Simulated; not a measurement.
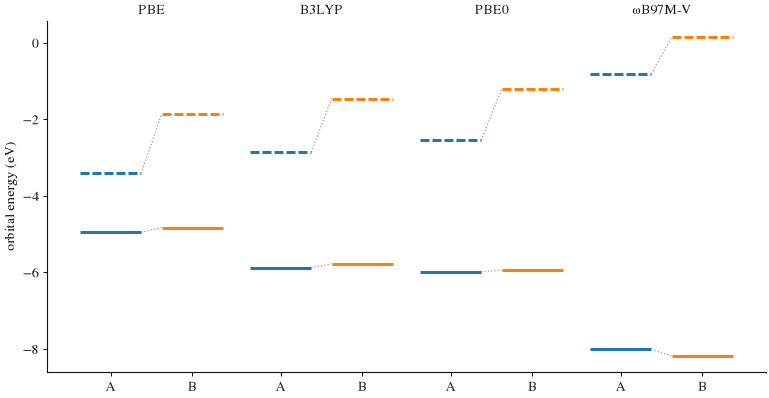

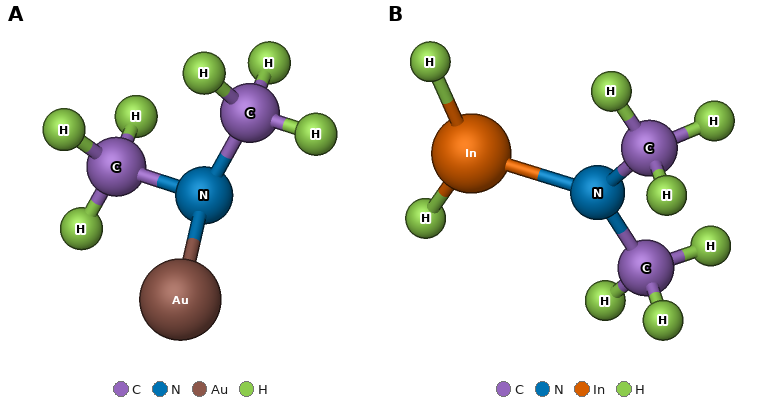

One change: A, C₂H₆AuN (SMILES C[N](C)[Au]), becomes B, C₂H₈InN (SMILES C[N](C)[InH2]). Au on N is replaced by InH₂. HOMO (solid) and LUMO (dashed) computed in def2-TZVPP at PBE0-D4/def2-TZVP geometries, both minima by their frequencies, gas phase. Empty levels above zero depend strongly on the basis.

Q: What does the change do to HOMO and LUMO?

A: PBE: the HOMO rises by 0.12 eV, the LUMO rises by 1.55 eV, and the separation goes from 1.54 to 2.96 eV. B3LYP: the HOMO rises by 0.09 eV, the LUMO rises by 1.40 eV, and the separation goes from 3.02 to 4.32 eV. PBE0: the HOMO rises by 0.05 eV, the LUMO rises by 1.35 eV, and the separation goes from 3.44 to 4.74 eV. ωB97M-V: the HOMO falls by 0.17 eV, the LUMO rises by 0.97 eV, and the separation goes from 7.20 to 8.33 eV.

Q: Do the functionals agree on the effect?

A: Not on every direction; the HOMO shift lies between −0.17 and 0.12 eV and the LUMO shift between 0.97 and 1.55 eV, while the separations themselves differ by up to 5.7 eV between functionals.

Known limits of this run: core potentials past krypton; spin-orbit coupling is left out, and with In and Au it can shift these values.
